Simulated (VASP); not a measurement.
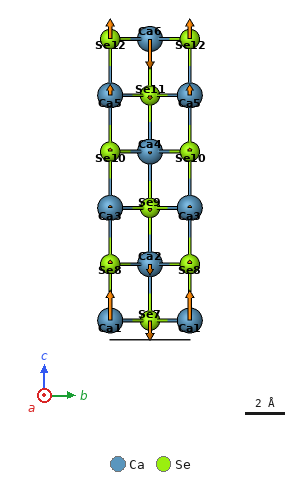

This is a relaxation of a slab of composition CaSe. The starting structure is drawn; orange arrows show the displacements, 20 times their true length.

Style: ball-and-stick. Shown: the cell of the calculation, outlined in the plane, without the vacuum, along the a axis.

The run lets the atoms move in a fixed cell.

These are results of Kohn-Sham DFT of a periodic cell, PBEsol, VASP PAW PBE potentials, recommended in VASP, not measurements.

Input file:
```
ALGO = Normal
DIPOL = 0.5 0.5 0.500
EDIFF = 1E-6
EDIFFG = -0.01
ENCUT = 520
GGA = PS
IBRION = 2
IDIPOL = 3
ISIF = 2
ISMEAR = 0
KPAR = 4
LASPH = T
LCHARG = F
LDIPOL = T
LREAL = F
LWAVE = F
NELM = 120
NSW = 90
PREC = Accurate
SIGMA = 0.03
```

Command:
```bash
cat potpaw_PBE.64/Ca_sv/POTCAR potpaw_PBE.64/Se/POTCAR > POTCAR
mpirun -np 4 vasp_std > vasp.out
```

Atoms of which element are displaced furthest, and by how much?

Answer. Calcium: up to 0.081 Å, against 0.055 Å for selenium.

What did the optimiser do to the structure, and how much energy did it gain?

Answer. Over 7 geometry steps the energy falls by 49.5 meV per cell of the calculation. Largest force component: 0.4 eV/Å at the start, 0.0062 eV/Å at the end. The largest moves relative to the layer's centre, 0.081 Å, are those of Ca1 and Ca6. Ca6 goes along the normal (−c). By element the largest moves are Ca 0.081 Å, Se 0.055 Å. The lattice vectors keep their values. Among the contacts that change: Ca1–Se8 2.938 → 2.870 Å, Ca2–Se7 2.938 → 2.963 Å, Ca3–Se8 2.938 → 2.934 Å. Among the angles between lasting bonds that change: Se12–Ca6–Se12 180.0° → 174.7°, Ca6–Se12–Ca6 180.0° → 174.7°, Se11–Ca6–Se12 90.0° → 92.6°.

Timing: the PBEsol relaxation behind this (12 atoms in its input) took 14 min on 4 MPI ranks of Intel Xeon Platinum 8488C (Sapphire Rapids). The host was shared with other jobs, which can slow a run.
